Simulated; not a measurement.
# Stack of 1T-HgBr2 under 1T-TiS2, shifted by two thirds of the diagonal in a perpendicular field, part 2 of 4

What dipole does a perpendicular field induce in the stack of 1T-HgBr2 under 1T-TiS2, shifted by two thirds of the diagonal, and does the gap follow? A positive field points along +c.

Plane-wave DFT, LDA, built-in PAW (the session's first sound run).

So far. Step 2 (Relaxing the slab): The lattice constant a goes from 3.427 to 3.561 Å.

**3. Single point, field 0, start network**

A sawtooth potential applies the field, turning back in the middle of the vacuum. With the dipole correction the typed value is the field outside the slab. The induced dipole is small, so the SCF threshold is tight.

The cell differs from the one that the last finished run ended in (c 49.358 → 27.567 Å).

Input file input.yaml:

```yaml
crystal:
  lattice:
    - [3.5605338022, 0.0, 0.0]
    - [-1.7802669011, 3.0835127237, 0.0]
    - [0.0, 0.0, 27.5665932968]
  atoms:
    - { symbol: Br, position: [0.6666666667, 0.3333333333, 0.3264821265] }
    - { symbol: Hg, position: [0.0, 0.0, 0.3919471554] }
    - { symbol: Br, position: [0.3333333333, 0.6666666667, 0.4577273587] }
    - { symbol: S, position: [0.3333333333, 0.6666666667, 0.5787977699] }
    - { symbol: Ti, position: [0.6666666667, 0.3333333333, 0.6262257342] }
    - { symbol: S, position: [0.0, 0.0, 0.6735178735] }
kpoints:
  mp_grid: { grid: [18, 18, 1] }
  band_path:
    path: [[0, 0, 0], [0.5, 0, 0], [0.33333333, 0.33333333, 0], [0, 0, 0]]
    npoints: 16
hamiltonian:
  xc: lda
scf:
  occupations: { method: fermi_dirac, width: 0.05 }
  convergence: { dr2_threshold: 1.0e-10 }
efield:
  axis: 3
  dipole_correction: true
  ramp_position: 0.97
  ramp_width: 0.06
  amplitude: 0
output:
  dos: { projected: true, e_range: [-6, 5] }
  bader: true
  write_potential: true
  write_density: true
  volumetric_format: npy
  elf: true
```

Run with:

```sh
$ dft run input.yaml --threads 4 --pin off --max-ram 6144MiB --backend cpu --events-out ev --progress --plain --runs-dir out
```

Numbers of over 12 decimals in the logs are rounded to 6 here.

The log of the run:

```text
[...]
Crystal: 6 atoms, lattice volume = 302.652 Å³
Basis set: ecut = 420 eV, 5859 PW (Γ)
Bands: 35, of which v1, the nominal top of the filled ones, is band 29 counted from 1 (28 counted from 0)
Symmetry: 6 space group operations
[...]
k-points: 37 of 324 (time reversal used)
[...]
SCF iter   1: F=—  HF=-23103.993282 eV  |F-HF|=—  |Δ(HF+E_count)|=         —  Δρ=4.06e-3  dr2=5.51e-2  ethr=1.77e-3  p=-0.036 e·Å  D=-2.13e-2 V/Å  ΔV_dip=0.59 eV  dr2_dipole=6.65e-3  V_vac-E_F(+/−)=6.17/5.58 eV  ⟨swp⟩=12.0  Hψ=7297  notcnv=0
efield: sawtooth ramp at fractional position 0.9700 (set: `efield.ramp_position`, or a place that a band, a saddle search or an elastic batch's reference lends), width 0.0600; the density the first Hamiltonian is built on has a dipole p = -0.036 e·Å; the dipole correction subtracts the counter field D = -2.13e-2 V/Å, which shifts the + side's vacuum level by +0.59 eV against the − side's; the planar-averaged density in the ramp window peaks in size at 1.0e-5 e/Å³
[...]
SCF iter   2: F=—  HF=-23103.987990 eV  |F-HF|=—  |Δ(HF+E_count)|=   5.29e-3  Δρ=2.98e-3  dr2=3.25e-2  ethr=9.50e-5  p=-0.017 e·Å  D=-9.89e-3 V/Å  ΔV_dip=0.27 eV  dr2_dipole=4.69e-5  V_vac-E_F(+/−)=6.07/5.79 eV  ⟨swp⟩=2.2  Hψ=2480  notcnv=0
[...]
SCF iter  13: F=-23103.982958 eV  HF=-23103.982958 eV  |F-HF|=5.09e-11  |Δ(HF+E_count)|=  2.66e-10  Δρ=9.24e-8  dr2=5.59e-11  ethr=1.00e-12  p=-0.012 e·Å  D=-7.03e-3 V/Å  ΔV_dip=0.19 eV  dr2_dipole=6.08e-13  V_vac-E_F(+/−)=6.13/5.93 eV  ⟨swp⟩=2.5  Hψ=3906  notcnv=0
SCF 1 converged in 13 iterations: F = -23103.982958 eV  dr2 = 5.59e-11
[...]
NSCF: frozen V_eff on 49 k-points
efield: sawtooth ramp at fractional position 0.9700 (kept from the solve that this one continues, or follows in the run), width 0.0600; the density the first Hamiltonian is built on has a dipole p = -0.012 e·Å; the dipole correction subtracts the counter field D = -7.03e-3 V/Å, which shifts the + side's vacuum level by +0.19 eV against the − side's; the planar-averaged density in the ramp window peaks in size at 4.7e-6 e/Å³
[...]
SCF converged after 13 iterations
Free energy (F): -23103.982958 eV
[...]
Internal energy: -23103.982743 eV  (E = F + TS)
E sigma→0 (E₀):  -23103.982851 eV
Entropy (-TS):   -0.000214 eV (-0.036 meV/atom)
Fermi energy:    -0.075509 eV
Dipole field:    D = -0.007026 V/Å  (p = -0.011751 e·Å, saw-weighted, corrected)
Work function:   Φ+ = 6.1258 eV   Φ− = 5.9321 eV
Levels:          The Fermi level and band energies are counted from a zero that moves with the ramp; work functions are not
[...]
--- Band table (eV; the first three rows and the last of 37) ---
  k-point 0: bands = [... 25 lower, -0.4060, -0.4060, -0.2912, -0.2912, 0.1898, 0.1898, 1.1013, 1.6357, ... 2 higher]
  k-point 1: bands = [... 25 lower, -0.6509, -0.5379, -0.5193, -0.4016, 0.3218, 0.3815, 1.1692, 1.7417, ... 2 higher]
  k-point 2: bands = [... 25 lower, -1.0089, -0.8266, -0.7148, -0.4822, 0.4178, 0.6781, 1.3101, 1.9743, ... 2 higher]
  k-point 36: bands = [... 25 lower, -2.4042, -2.1725, -1.6162, -1.3978, 0.5718, 1.3524, 1.3623, 1.6652, ... 2 higher]
--- Bader charges: 6 sites ---
  site symbol  charge [e]  shift [e]
     0     Br     -0.2923     0.0002
     1     Hg      0.5793     0.0003
     2     Br     -0.2810     0.0001
     3      S     -0.8520     0.0004
     4     Ti      1.6978     0.0008
     5      S     -0.8519     0.0004
  estimated error of the sums over rays = 6.5e-4 e
```

The job ended after 25 s (4 threads of Arm Neoverse V2, shared host; peak memory 0.88 GiB; 100 s of CPU time).

Numbers from this step:

```yaml
energy_at_zero_smearing: -23103.9829 eV
dipole_along_the_normal: -0.01175 e·Å
gap_along_the_path: 0.4810 eV
smallest_direct_gap_along_the_path: 0.4810 eV
step_between_the_vacuum_levels: 0.1937 eV
ionisation_energy_upper_face: 6.341 eV
electron_affinity_upper_face: 5.860 eV
ionisation_energy_lower_face: 6.148 eV
gap_the_smaller_of_path_and_mesh: 0.4810 eV
```

Running mean over a fixed 2.7 Å (it still follows the layers) of the planar mean; the ramp of the sawtooth is left out. The electron's electrostatic potential energy less the Fermi level by z:

```
z (Å)  electron's electrostatic potential energy less the Fermi level (eV)
    4                                                                 5.93
    6                                                                 5.90
    8                                                                0.156
   10                                                                -7.07
   12                                                                -6.33
   14                                                                 1.59
   16                                                                -3.48
   18                                                                -5.69
   20                                                                 3.53
   22                                                                 6.12
   24                                                                 6.13
```

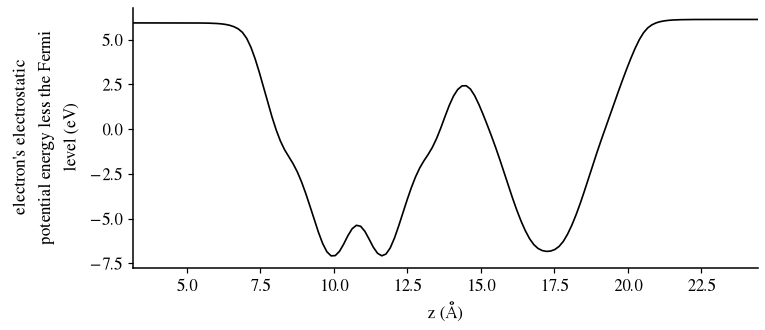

Electron's electrostatic potential energy less the Fermi level, plotted against z.

The density of states has structure finer than the step of the table below, so its rows give means over 0.25 eV, whole bins alone (the curve runs from -6 to 2.24 eV). Peaks (eV: height): -4.810: 14.4, -2.800: 16.0, -2.720: 11.1, -1.090: 15.3, 1.220: 14.9, 1.420: 13.8, 1.580: 12.4.

Density of states against energy, zero at the Fermi level of the run, which the smearing sets inside the gap; means over each step:

```
energy (eV)  density of states (states/eV a cell)
      -5.75                                     0
      -5.50                                  2.62
      -5.25                                  1.35
      -5.00                                  2.30
      -4.75                                  3.70
      -4.50                                  2.38
      -4.25                                  3.46
      -4.00                                  6.57
      -3.75                                  5.01
      -3.50                                  1.96
      -3.25                                  6.85
      -3.00                                  5.15
      -2.75                                  8.94
      -2.50                                  4.65
      -2.25                                  4.96
      -2.00                                  4.44
      -1.75                                  6.82
      -1.50                                  5.40
      -1.25                                  4.65
      -1.00                                  6.48
      -0.75                                  4.12
      -0.50                                  3.14
      -0.25                                 0.240
       0.00                                     0
       0.25                                 0.437
       0.50                                  4.43
       0.75                                  3.69
       1.00                                 0.943
       1.25                                  7.66
       1.50                                  7.92
       1.75                                  2.47
       2.00                                  1.70
```

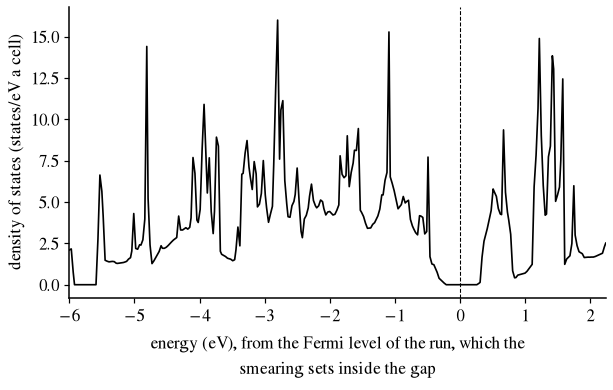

Density of states against energy.

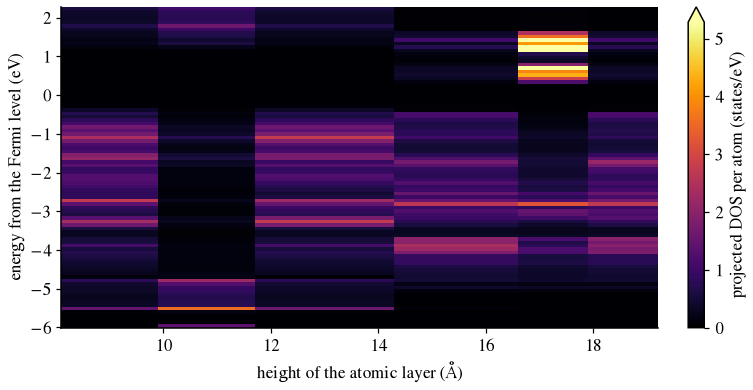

Projected DOS per atom over height of the atomic layer and energy from the Fermi level. Layers: Br Hg Br S Ti S from below.

Electronic bands along the path, in eV, zero at the Fermi level of the run, which the smearing sets inside the gap:

```
point  band 26  band 27  band 28  band 29  band 30  band 31  band 32  band 33
    Γ    -0.33    -0.33    -0.22    -0.22     0.27     0.27     1.18     1.71
    M    -1.76    -1.72    -1.08    -0.79     0.31     1.12     1.22     1.33
    K    -2.33    -2.10    -1.54    -1.32     0.65     1.43     1.44     1.74
    Γ    -0.33    -0.33    -0.22    -0.22     0.27     0.27     1.18     1.71
```

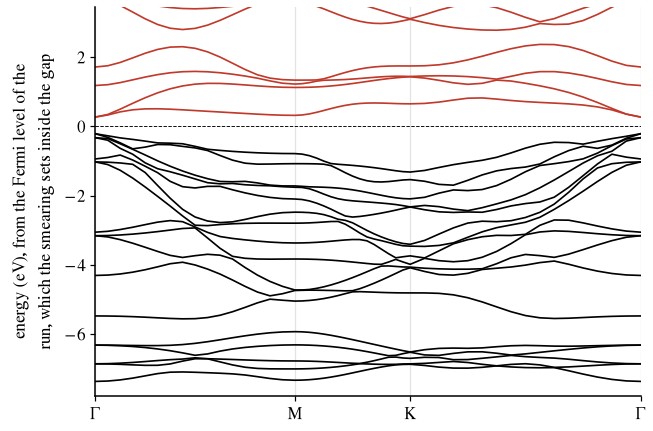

Electronic bands along the path; lines of filled and empty bands in two colours.

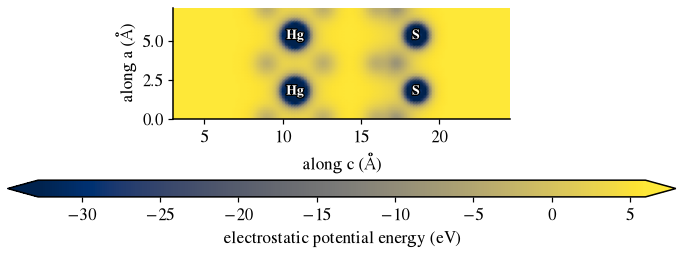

Electrostatic potential energy in the ca plane at fractional y = 0.000, with atoms of Hg and S within 0.2 Å of it. With pseudopotentials it is smooth inside the atoms' cores, unlike the true potential. The map starts off the cell's origin, so that atoms lie inside it. The far vacuum is left out of the map.

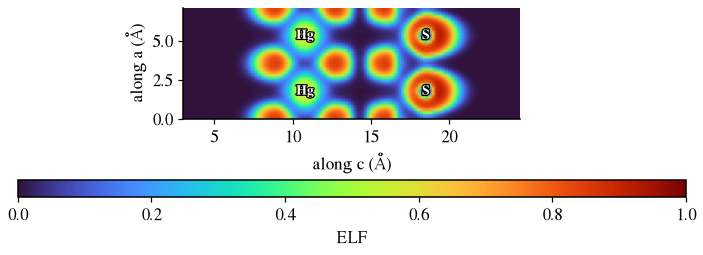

ELF in the ca plane at fractional y = 0.000, with atoms of Hg and S within 0.2 Å of it. It is the smooth field of the valence electrons, not physical close to the nuclei. The map starts off the cell's origin, so that atoms lie inside it. The far vacuum is left out of the map.

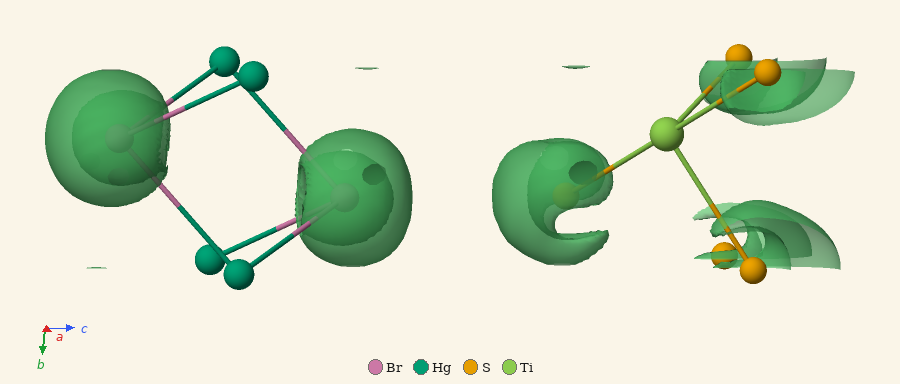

Surface of ELF = 0.84. Bonds to atoms that aren't drawn are left out.

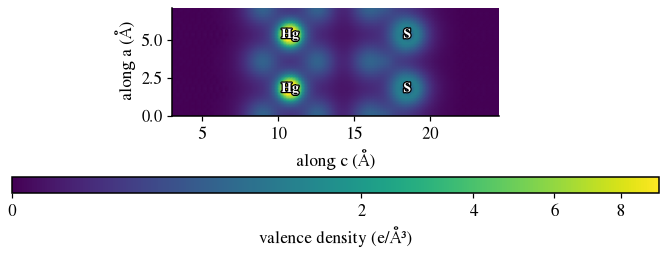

Valence density in the ca plane at fractional y = 0.000, with atoms of Hg and S within 0.2 Å of it. It is the smooth field of the valence electrons, not physical close to the nuclei. The map starts off the cell's origin, so that atoms lie inside it. The colour scale is stretched toward low values. The far vacuum is left out of the map.

The gap is 0.48 eV, with the valence edge 6.34 eV and the conduction edge 5.86 eV under the upper vacuum level. Spin-orbit coupling, left out in this run, matters for the bands of elements this heavy.

**4. Single point, field 0.1 V/Å**

input.yaml: that of step 3 with these lines changed.

```diff
@@ -25,8 +25,6 @@
   dipole_correction: true
-  ramp_position: 0.97
-  ramp_width: 0.06
-  amplitude: 0
+  ramp_position: 0.9547
+  ramp_width: 0.0852
+  amplitude: 0.1
 output:
-  dos: { projected: true, e_range: [-6, 5] }
-  bader: true
   write_potential: true
@@ -34,2 +32 @@
   volumetric_format: npy
-  elf: true
```

The log of the run:

```text
[...]
Crystal: 6 atoms, lattice volume = 302.652 Å³
Basis set: ecut = 420 eV, 5859 PW (Γ)
Bands: 35, of which v1, the nominal top of the filled ones, is band 29 counted from 1 (28 counted from 0)
Symmetry: 6 space group operations
[...]
k-points: 37 of 324 (time reversal used)
[...]
k-point 0: bands = [... 25 lower, -0.4365, -0.4365, -0.2454, -0.2454, 0.2428, 0.2428, 1.1316, 1.6188, ... 2 higher]
  k-point 1: bands = [... 25 lower, -0.6298, -0.5423, -0.4912, -0.4146, 0.3749, 0.4346, 1.2046, 1.7197, ... 2 higher]
  k-point 2: bands = [... 25 lower, -1.0381, -0.7749, -0.6694, -0.5193, 0.4709, 0.7314, 1.3532, 1.9448, ... 2 higher]
  k-point 36: bands = [... 25 lower, -2.3509, -2.1110, -1.6593, -1.4098, 0.6248, 1.4041, 1.4140, 1.6302, ... 2 higher]
[key lines of the parts left out:]
SCF converged after 15 iterations
Free energy (F): -23103.984997 eV
Fermi energy:    -0.033790 eV
Dipole field:    D = 0.031400 V/Å  (p = 0.052518 e·Å, saw-weighted, corrected)
```

Run time: 18 s. Hardware: 4 threads; peak memory 0.84 GiB.

The dipole is 0.0525 e·Å, 0.0643 e·Å from its value without field, and the gap 0.488 eV.

**5. Atoms held, field -0.1 V/Å**

input.yaml: that of step 4 with these lines changed.

```diff
@@ -27,3 +27,3 @@
   ramp_width: 0.0852
-  amplitude: 0.1
+  amplitude: -0.1
 output:
```

The log of the run:

```text
[...]
Crystal: 6 atoms, lattice volume = 302.652 Å³
Basis set: ecut = 420 eV, 5859 PW (Γ)
Bands: 35, of which v1, the nominal top of the filled ones, is band 29 counted from 1 (28 counted from 0)
Symmetry: 6 space group operations
[...]
k-points: 37 of 324 (time reversal used)
[...]
k-point 0: bands = [... 25 lower, -0.3971, -0.3971, -0.3140, -0.3140, 0.1395, 0.1395, 1.0671, 1.6577, ... 2 higher]
  k-point 1: bands = [... 25 lower, -0.6930, -0.5642, -0.5103, -0.3703, 0.2714, 0.3309, 1.1314, 1.7674, ... 2 higher]
  k-point 2: bands = [... 25 lower, -0.9811, -0.8761, -0.7549, -0.4455, 0.3673, 0.6274, 1.2668, 2.0051, ... 2 higher]
  k-point 36: bands = [... 25 lower, -2.4303, -2.2314, -1.5741, -1.3840, 0.5215, 1.3021, 1.3132, 1.7000, ... 2 higher]
[key lines of the parts left out:]
SCF converged after 15 iterations
Free energy (F): -23103.987356 eV
Fermi energy:    -0.099905 eV
Dipole field:    D = -0.045597 V/Å  (p = -0.076264 e·Å, saw-weighted, corrected)
```

Wall time 18 s (4 threads); peak memory 0.84 GiB.

The dipole is -0.0763 e·Å, -0.0645 e·Å from its value without field, and the gap 0.454 eV.

**6. Atoms held, field 0.2 V/Å**

input.yaml: that of step 5 with these lines changed.

```diff
@@ -27,3 +27,3 @@
   ramp_width: 0.0852
-  amplitude: -0.1
+  amplitude: 0.2
 output:
```

The log of the run:

```text
[...]
Crystal: 6 atoms, lattice volume = 302.652 Å³
Basis set: ecut = 420 eV, 5859 PW (Γ)
Bands: 35, of which v1, the nominal top of the filled ones, is band 29 counted from 1 (28 counted from 0)
Symmetry: 6 space group operations
[...]
k-points: 37 of 324 (time reversal used)
[...]
k-point 0: bands = [... 25 lower, -0.4736, -0.4736, -0.1946, -0.1946, 0.2959, 0.2959, 1.1535, 1.6079, ... 2 higher]
  k-point 1: bands = [... 25 lower, -0.6469, -0.5089, -0.5079, -0.3845, 0.4280, 0.4878, 1.2332, 1.7021, ... 2 higher]
  k-point 2: bands = [... 25 lower, -1.0611, -0.7248, -0.6224, -0.5563, 0.5240, 0.7846, 1.3923, 1.9169, ... 2 higher]
  k-point 36: bands = [... 25 lower, -2.2981, -2.0496, -1.7039, -1.4206, 0.6779, 1.4522, 1.4656, 1.5966, ... 2 higher]
[key lines of the parts left out:]
SCF converged after 15 iterations
Free energy (F): -23103.993458 eV
Fermi energy:    0.015919 eV
Dipole field:    D = 0.069760 V/Å  (p = 0.116678 e·Å, saw-weighted, corrected)
```

Wall time 18 s (4 threads); peak memory 0.84 GiB; 70 s of CPU time.

The dipole is 0.117 e·Å, 0.128 e·Å from its value without field, and the gap 0.490 eV.

**7. Atoms held, field -0.2 V/Å**

input.yaml: that of step 6 with these lines changed.

```diff
@@ -27,3 +27,3 @@
   ramp_width: 0.0852
-  amplitude: 0.2
+  amplitude: -0.2
 output:
```

The log of the run:

```text
[...]
Crystal: 6 atoms, lattice volume = 302.652 Å³
Basis set: ecut = 420 eV, 5859 PW (Γ)
Bands: 35, of which v1, the nominal top of the filled ones, is band 29 counted from 1 (28 counted from 0)
Symmetry: 6 space group operations
[...]
k-points: 37 of 324 (time reversal used)
[...]
k-point 0: bands = [... 25 lower, -0.4254, -0.4254, -0.3012, -0.3012, 0.0914, 0.0914, 1.0304, 1.6806, ... 2 higher]
  k-point 1: bands = [... 25 lower, -0.7386, -0.6108, -0.4802, -0.3387, 0.2230, 0.2825, 1.0920, 1.7930, ... 2 higher]
  k-point 2: bands = [... 25 lower, -0.9617, -0.9232, -0.7873, -0.4120, 0.3190, 0.5789, 1.2235, 2.0342, ... 2 higher]
  k-point 36: bands = [... 25 lower, -2.4535, -2.2883, -1.5355, -1.3707, 0.4734, 1.2534, 1.2662, 1.7315, ... 2 higher]
[key lines of the parts left out:]
SCF converged after 15 iterations
Free energy (F): -23103.998223 eV
Fermi energy:    -0.112949 eV
Dipole field:    D = -0.084394 V/Å  (p = -0.141154 e·Å, saw-weighted, corrected)
```

The job ended after 18 s (4 threads; peak memory 0.84 GiB; 70 s of CPU time).

The dipole is -0.141 e·Å, -0.129 e·Å from its value without field, and the gap 0.393 eV.

**8. Single point, field 0.35 V/Å**

input.yaml: that of step 7 with these lines changed.

```diff
@@ -25,6 +25,8 @@
   dipole_correction: true
-  ramp_position: 0.9547
-  ramp_width: 0.0852
-  amplitude: -0.2
+  ramp_position: 0.9334
+  ramp_width: 0.1277
+  amplitude: 0.35
 output:
+  dos: { projected: true, e_range: [-6, 5] }
+  bader: true
   write_potential: true
@@ -32 +34,2 @@
   volumetric_format: npy
+  elf: true
```

The log of the run:

```text
[...]
Crystal: 6 atoms, lattice volume = 302.652 Å³
Basis set: ecut = 420 eV, 5859 PW (Γ)
Bands: 35, of which v1, the nominal top of the filled ones, is band 29 counted from 1 (28 counted from 0)
Symmetry: 6 space group operations
[...]
k-points: 37 of 324 (time reversal used)
[...]
k-point 36: bands = [... 25 lower, -2.2205, -1.9578, -1.7706, -1.4320, 0.7574, 1.4872, 1.5429, 1.5815, ... 2 higher]
--- Bader charges: 6 sites ---
  site symbol  charge [e]  shift [e]
     0     Br     -0.3095     0.0002
     1     Hg      0.5781     0.0003
     2     Br     -0.2732     0.0001
     3      S     -0.8601     0.0004
     4     Ti      1.6982     0.0008
     5      S     -0.8334     0.0004
  estimated error of the sums over rays = 6.5e-4 e
[key lines of the parts left out:]
SCF converged after 15 iterations
Free energy (F): -23104.018175 eV
Fermi energy:    0.093936 eV
Dipole field:    D = 0.127288 V/Å  (p = 0.212897 e·Å, saw-weighted, corrected)
```

The job ended after 27 s (4 threads; peak memory 0.85 GiB; 1.7 min of CPU time).

The dipole is 0.213 e·Å, 0.225 e·Å from its value without field, and the gap 0.492 eV.

(Continued in part 3 of 4.)

[Logs are printed without paths, hosts, clocks, repeated set-up lines and the standing remarks that a program may print on its own settings, such as how far it seeks lower states.]

[Hosts, paths, dates, database ids (printed as entryN), source tags and the programs' standing remarks are cut or masked in the printed files.]

[Maps of the electrostatic potential energy from the program leave out the sawtooth potential of an applied field or a dipole correction, so their vacuum need not be flat; planar profiles and work functions include it.]
